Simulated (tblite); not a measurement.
# Geometry relaxation, with input and output: CH7GeNO3 (part 1 of 2)

System: CH7GeNO3, SMILES C[NH][Ge]([OH])([OH])[OH].
Method: GFN2-xTB geometry optimisation, gas phase (tblite 0.8.0).

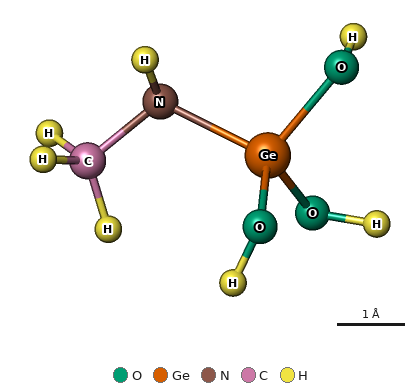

The structure as given in the input (ball-and-stick view, seen at a tilt). Sticks mark near contacts. Bond lengths as drawn: C–H 1.10 to 1.11 Å, C–N 1.43 Å, Ge–N 1.86 Å, Ge–O 1.78 to 1.82 Å, H–N 1.08 Å and H–O 0.97 to 1.01 Å.

**Input**
```
{"job": {"kind": "relax", "xc": "GFN2-xTB", "basis": "xTB"}, "charge": 0, "multiplicity": 1}
O      0.779861     1.925494     0.087548
Ge     0.874505     0.133216    -0.061758
O      2.086806    -0.260019    -1.307721
O      1.414822    -0.646416     1.486672
N     -0.721895    -0.617873    -0.664978
C     -1.880526    -0.266197     0.093045
H      0.309302     2.188828     0.895757
H      2.242953    -1.235098    -1.236768
H      2.386736    -0.371031     1.577129
H     -0.866622    -0.227378    -1.664350
H     -1.641352     0.080974     1.114315
H     -2.496233     0.485769    -0.443356
H     -2.482151    -1.202758     0.141344
```

The first line tells a small driver script what to run in tblite; the rest is the geometry in Å.

Command:
```bash
OMP_NUM_THREADS=1 python <driver script> task.json out
```

**What the program printed**
```
step      E/eV     max force
  0    -620.58164    2.651
  1    -620.83027    1.004
  2    -620.88528    0.870
  3    -620.95970    0.373
  4    -620.96983    0.316
  5    -620.98330    0.355
  6    -620.99522    0.393
  7    -621.01447    0.468
  8    -621.02994    0.392
  9    -621.04193    0.359
 10    -621.05032    0.310
 11    -621.05948    0.397
 12    -621.06902    0.354
 13    -621.07582    0.222
 14    -621.08094    0.190
 15    -621.08600    0.280
 16    -621.09079    0.296
 17    -621.09461    0.161
 18    -621.09722    0.122
 19    -621.09962    0.171
 20    -621.10274    0.281
 21    -621.10616    0.268
 22    -621.10887    0.161
 23    -621.11072    0.115
 24    -621.11198    0.094
 25    -621.11309    0.105
 26    -621.11405    0.073
 27    -621.11470    0.061
 28    -621.11513    0.058
 29    -621.11553    0.056
 30    -621.11604    0.077
 31    -621.11682    0.106
 32    -621.11818    0.150
 33    -621.12041    0.209
 34    -621.12306    0.205
 35    -621.12536    0.156
 36    -621.12755    0.143
 37    -621.12962    0.183
 38    -621.13218    0.238
 39    -621.13461    0.181
 40    -621.13645    0.149
 41    -621.13812    0.118
 42    -621.13962    0.146
 43    -621.14199    0.135
 44    -621.14329    0.083
 45    -621.14423    0.074
 46    -621.14501    0.102
 47    -621.14592    0.129
 48    -621.14729    0.113
 49    -621.14896    0.078
 50    -621.14977    0.077
 51    -621.15034    0.054
 52    -621.15099    0.070
 53    -621.15171    0.074
 54    -621.15243    0.071
 55    -621.15313    0.080
 56    -621.15385    0.067
 57    -621.15485    0.103
 58    -621.15612    0.118
 59    -621.15814    0.164
 60    -621.16087    0.137
 61    -621.16257    0.131
 62    -621.16386    0.126
 63    -621.16481    0.160
 64    -621.16570    0.120
 65    -621.16730    0.184
 66    -621.16860    0.147
 67    -621.17045    0.127
 68    -621.17198    0.153
 69    -621.17317    0.145
 70    -621.17422    0.146
 71    -621.17505    0.074
 72    -621.17563    0.064
 73    -621.17594    0.041
 74    -621.17612    0.067
 75    -621.17628    0.046
 76    -621.17651    0.055
 77    -621.17691    0.060
 78    -621.17728    0.061
 79    -621.17768    0.041
 80    -621.17795    0.114
 81    -621.17836    0.064
 82    -621.17871    0.064
 83    -621.17934    0.130
 84    -621.17964    0.086
 85    -621.18020    0.052
 86    -621.17124    0.974
 87    -621.18151    0.092
 88    -621.18215    0.054
 89    -621.17590    0.868
 90    -621.18326    0.035
 91    -621.18382    0.029
 92    -621.18338    0.443
 93    -621.18471    0.067
 94    -621.18505    0.094
 95    -621.18540    0.341
 96    -621.18616    0.125
 97    -621.18663    0.082
 98    -621.18782    0.110
 99    -621.18815    0.090
100    -621.18851    0.069
101    -621.18890    0.097
102    -621.18967    0.053
103    -621.19105    0.067
104    -621.19257    0.111
105    -621.19535    0.184
106    -621.19774    0.195
107    -621.18364    0.810
108    -621.19061    0.780
109    -621.19939    0.306
110    -621.20421    0.136
111    -621.20542    0.058
112    -621.20643    0.189
113    -621.20719    0.153
114    -621.21085    0.271
115    -621.21312    0.241
116    -621.21680    0.155
117    -621.21576    0.928
118    -621.22635    0.161
119    -621.22935    0.067
120    -621.22793    0.547
121    -621.23178    0.114
122    -621.23270    0.116
123    -621.23495    0.293
124    -621.23630    0.121
125    -621.23746    0.054
126    -621.23887    0.073
127    -621.23967    0.076
128    -621.24045    0.073
129    -621.24173    0.080
130    -621.24284    0.100
131    -621.24382    0.088
132    -621.24477    0.072
133    -621.24568    0.074
134    -621.24622    0.129
135    -621.24670    0.079
136    -621.24716    0.067
137    -621.24777    0.058
138    -621.24834    0.057
139    -621.24934    0.072
140    -621.25007    0.083
141    -621.25036    0.101
142    -621.25119    0.081
143    -621.25163    0.061
144    -621.25202    0.047
145    -621.25248    0.051
146    -621.25275    0.066
147    -621.25306    0.047
148    -621.25354    0.052
149    -621.25414    0.064
150    -621.25469    0.076
151    -621.25519    0.070
152    -621.25567    0.066
153    -621.25628    0.068
154    -621.25693    0.099
155    -621.25822    0.111
156    -621.25951    0.106
157    -621.26049    0.165
158    -621.26122    0.228
159    -621.26139    0.238
160    -621.26240    0.102
161    -621.26301    0.072
162    -621.26335    0.071
163    -621.26361    0.047
164    -621.26390    0.070
165    -621.26408    0.075
166    -621.26442    0.069
167    -621.26476    0.047
168    -621.26496    0.044
169    -621.26518    0.041
170    -621.26540    0.074
171    -621.26561    0.048
172    -621.26582    0.030
173    -621.26589    0.062
174    -621.26601    0.036
175    -621.26623    0.033
176    -621.26641    0.038
177    -621.26661    0.035
178    -621.26679    0.033
179    -621.26692    0.031
180    -621.26702    0.028
181    -621.26708    0.022
182    -621.26714    0.020
183    -621.26721    0.017
184    -621.26728    0.022
185    -621.26735    0.020
186    -621.26742    0.025
187    -621.26753    0.024
188    -621.26769    0.035
189    -621.26790    0.043
190    -621.26810    0.048
191    -621.26826    0.080
192    -621.26841    0.042
193    -621.26856    0.028
194    -621.26874    0.021
195    -621.26883    0.034
196    -621.26895    0.030
197    -621.26906    0.027
198    -621.26926    0.028
199    -621.26940    0.044
200    -621.26949    0.025
201    -621.26949    0.025
202    -621.26569    0.634
203    -621.26911    0.154
204    -621.26986    0.056
205    -621.27045    0.049
206    -621.26994    0.175
207    -621.27102    0.048
208    -621.27129    0.014
209    -621.26756    0.483
210    -621.27149    0.016
211    -621.27164    0.014
212    -621.27094    0.283
213    -621.27190    0.050
214    -621.27206    0.025
215    -621.27223    0.133
216    -621.27237    0.050
217    -621.27249    0.046
218    -621.27278    0.070
219    -621.27287    0.054
220    -621.27297    0.021
221    -621.27299    0.057
222    -621.27302    0.053
223    -621.27306    0.015
224    -621.27308    0.020
225    -621.27311    0.009
226    -621.27314    0.019
227    -621.27315    0.013
228    -621.27316    0.012
229    -621.27316    0.004
```

**Trajectory as extended XYZ (Å, eV, eV/Å), 17 of the 27 frames kept, from step=0 to step=229**
```
13
Properties=species:S:1:pos:R:3:forces:R:3 step=0 energy=-620.58164
O     0.7799    1.9255    0.0875   -0.1640  -0.6160   0.6380
Ge    0.8745    0.1332   -0.0618    0.3040  -0.1290  -0.4410
O     2.0868   -0.2600   -1.3077   -0.1490  -1.1120   0.8070
O     1.4148   -0.6464    1.4867    1.7650   1.2080  -0.6620
N    -0.7219   -0.6179   -0.6650    1.1250   1.2840  -2.0280
C    -1.8805   -0.2662    0.0930   -1.7110  -0.2960   0.2480
H     0.3093    2.1888    0.8958    0.3590  -0.0780  -0.5370
H     2.2430   -1.2351   -1.2368   -0.0830   1.2600  -0.3000
H     2.3867   -0.3710    1.5771   -1.9310  -0.6670   0.0650
H    -0.8666   -0.2274   -1.6643    0.4770  -1.0020   1.7490
H    -1.6414    0.0810    1.1143   -0.2390  -0.2440  -0.4840
H    -2.4962    0.4858   -0.4434    0.2210  -0.1760   0.6060
H    -2.4822   -1.2028    0.1413    0.0250   0.5670   0.3380
13
Properties=species:S:1:pos:R:3:forces:R:3 step=18 energy=-621.09722
O     1.0059    1.8954    0.0952   -0.0150   0.0220  -0.0200
Ge    0.9061    0.1734   -0.1136    0.0010   0.0030   0.0270
O     2.1375   -0.1889   -1.2621   -0.0030   0.0140  -0.0420
O     1.2990   -0.5451    1.4284   -0.0160  -0.0650   0.0030
N    -0.7028   -0.4734   -0.6085    0.0520  -0.0900  -0.0240
C    -1.9519   -0.2823    0.1126    0.1010  -0.0120  -0.0660
H     0.4542    2.2292    0.8012    0.0400   0.0810  -0.0180
H     2.3176   -1.1127   -1.4289   -0.0500   0.0160   0.0100
H     2.2109   -0.4291    1.6925   -0.0400   0.0160   0.0330
H    -0.8699   -0.5439   -1.6010    0.0710   0.0160  -0.0120
H    -1.7287   -0.0450    1.1518   -0.0480  -0.0690  -0.0640
H    -2.5505    0.5247   -0.3226   -0.0350  -0.0130   0.1050
H    -2.5212   -1.2148    0.0721   -0.0570   0.0800   0.0690
13
Properties=species:S:1:pos:R:3:forces:R:3 step=27 energy=-621.11470
O     1.0252    1.9032    0.0794    0.0110  -0.0100  -0.0150
Ge    0.8981    0.1792   -0.1059   -0.0310  -0.0020  -0.0010
O     2.1163   -0.1614   -1.2740    0.0270  -0.0160  -0.0130
O     1.2723   -0.5862    1.4168    0.0130   0.0410   0.0060
N    -0.6923   -0.5197   -0.6046   -0.0100   0.0070  -0.0350
C    -1.9399   -0.3021    0.1120    0.0230   0.0030  -0.0130
H     0.5119    2.3168    0.7708   -0.0030  -0.0340  -0.0020
H     2.2848   -1.0853   -1.4496   -0.0180  -0.0050  -0.0060
H     2.1534   -0.4201    1.7482   -0.0170   0.0180   0.0240
H    -0.8446   -0.5675   -1.6030   -0.0030   0.0280   0.0470
H    -1.7101   -0.1021    1.1564   -0.0160  -0.0580  -0.0090
H    -2.5172    0.5387   -0.2870    0.0100  -0.0030   0.0240
H    -2.5517   -1.2061    0.0574    0.0160   0.0310  -0.0060
13
Properties=species:S:1:pos:R:3:forces:R:3 step=45 energy=-621.14423
O     1.0433    1.9094   -0.0359    0.0270  -0.0240  -0.0050
Ge    0.9149    0.1722   -0.1181   -0.0170   0.0150   0.0210
O     2.1434   -0.2683   -1.2406    0.0680   0.0200   0.0200
O     1.1901   -0.4634    1.4799   -0.0050   0.0070   0.0120
N    -0.6666   -0.5365   -0.6410   -0.0140   0.0400  -0.0330
C    -1.8875   -0.3711    0.1331   -0.0110  -0.0220  -0.0170
H     0.6059    2.3260    0.7053    0.0210   0.0000  -0.0270
H     2.1258   -1.1619   -1.5799   -0.0320   0.0280   0.0590
H     1.9873   -0.1790    1.9230    0.0320  -0.0100  -0.0360
H    -0.8497   -0.3976   -1.6265   -0.0350   0.0010  -0.0230
H    -1.6467   -0.5063    1.1840    0.0070  -0.0050   0.0040
H    -2.3601    0.6086   -0.0002    0.0230  -0.0240   0.0140
H    -2.5938   -1.1448   -0.1663   -0.0640  -0.0250   0.0090
13
Properties=species:S:1:pos:R:3:forces:R:3 step=54 energy=-621.15243
O     1.0632    1.9080   -0.0575   -0.0040  -0.0140  -0.0360
Ge    0.9014    0.1729   -0.1146    0.0050   0.0360   0.0220
O     2.1749   -0.2957   -1.1726    0.0000  -0.0530  -0.0440
O     1.1673   -0.4272    1.5017   -0.0480   0.0290  -0.0080
N    -0.6782   -0.5295   -0.6741    0.0050   0.0350   0.0620
C    -1.8848   -0.3953    0.1303    0.0020  -0.0040   0.0260
H     0.6361    2.3465    0.6758   -0.0010   0.0250   0.0050
H     2.0899   -1.1663   -1.5585    0.0330   0.0200   0.0140
H     1.9932   -0.1474    1.8939    0.0120  -0.0440  -0.0060
H    -0.8813   -0.3452   -1.6483    0.0160   0.0300  -0.0120
H    -1.6246   -0.6006    1.1656   -0.0030  -0.0210  -0.0020
H    -2.3366    0.6021    0.0767   -0.0030  -0.0500  -0.0210
H    -2.6142   -1.1349   -0.2017   -0.0150   0.0130   0.0000
13
Properties=species:S:1:pos:R:3:forces:R:3 step=72 energy=-621.17563
O     1.0629    1.9624   -0.2487    0.0270  -0.0080  -0.0380
Ge    0.8834    0.2394   -0.0981    0.0050   0.0000  -0.0190
O     2.2029   -0.3751   -1.0271   -0.0150  -0.0270   0.0230
O     1.0598   -0.1998    1.5809    0.0540   0.0110  -0.0080
N    -0.6908   -0.4464   -0.7042    0.0020  -0.0110  -0.0070
C    -1.8765   -0.4890    0.1425    0.0210  -0.0100   0.0120
H     0.8030    2.4873    0.5043   -0.0100   0.0260   0.0580
H     2.0608   -1.2109   -1.4675   -0.0110   0.0120   0.0020
H     1.9640   -0.3449    1.8590   -0.0590   0.0010  -0.0150
H    -0.9303   -0.0816   -1.6187   -0.0060   0.0060  -0.0060
H    -1.5902   -0.9072    1.1038    0.0050   0.0070   0.0050
H    -2.3254    0.4944    0.3120   -0.0230  -0.0090  -0.0100
H    -2.6177   -1.1412   -0.3212    0.0090   0.0010   0.0030
```

The GFN2-xTB geometry optimisation behind this (13 atoms in its input) took 2.3 s of wall time on one thread of Intel Xeon 6975P-C. The host was shared, so the time is rough.
